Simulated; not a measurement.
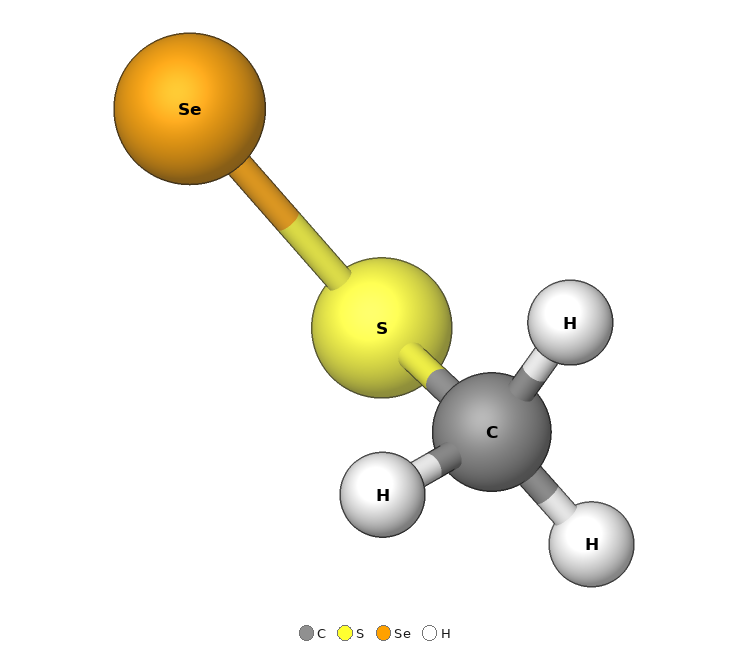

A ball-and-stick model of a molecule.

Charge −1, singlet. The geometry was computed by an optimisation with PBE0-D4/def2-TZVPD. No frequency run is at hand to confirm it as a minimum.

Q: Which formula does it have?

A: CH₃SSe⁻, 6 atoms: 1 carbon, 3 hydrogen, 1 sulfur and 1 selenium.

Q: Count the bonded pairs by element.

A: 3 C–H, 1 C–S, 1 S–Se. Sticks follow a distance rule.

Time and hardware: the PBE0-D4/def2-TZVPD run behind this (6 atoms in its input) needed 20 s (wall time) on 2 threads of Arm Neoverse V2. The host was shared, so the time is rough. The program was a development build.
